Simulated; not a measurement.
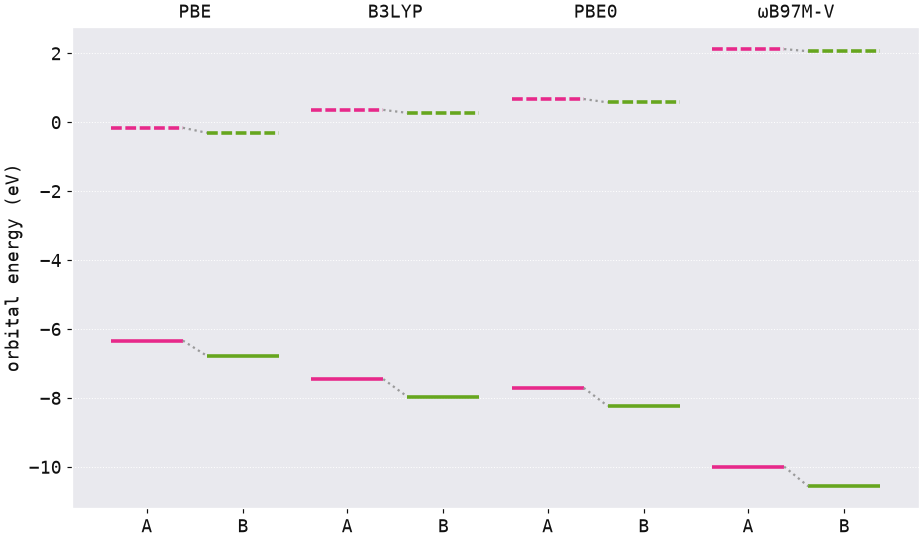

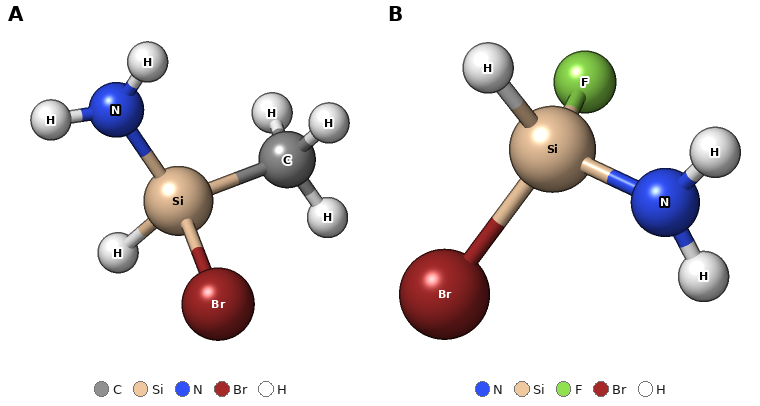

One change: A, CH₆BrNSi (SMILES C[Si@H](N)Br), becomes B, SiNH₃BrF (SMILES N[Si@@H](F)Br). CH₃ on Si is replaced by F. HOMO (solid) and LUMO (dashed) computed in def2-TZVPP at PBE0-D4/def2-TZVP geometries, both minima by their frequencies, gas phase. Empty levels above zero depend strongly on the basis.

What does the change do to HOMO and LUMO?

PBE: the HOMO falls by 0.44 eV, the LUMO falls by 0.15 eV, and the separation goes from 6.18 to 6.47 eV. B3LYP: the HOMO falls by 0.51 eV, the LUMO falls by 0.09 eV, and the separation goes from 7.81 to 8.23 eV. PBE0: the HOMO falls by 0.53 eV, the LUMO falls by 0.10 eV, and the separation goes from 8.38 to 8.81 eV. ωB97M-V: the HOMO falls by 0.57 eV, the LUMO falls by 0.06 eV, and the separation goes from 12.12 to 12.62 eV.

Do the functionals agree on the effect?

They agree on the direction for both levels; the HOMO shift lies between −0.57 and −0.44 eV and the LUMO shift between −0.15 and −0.06 eV, while the separations themselves differ by up to 6.2 eV between functionals.
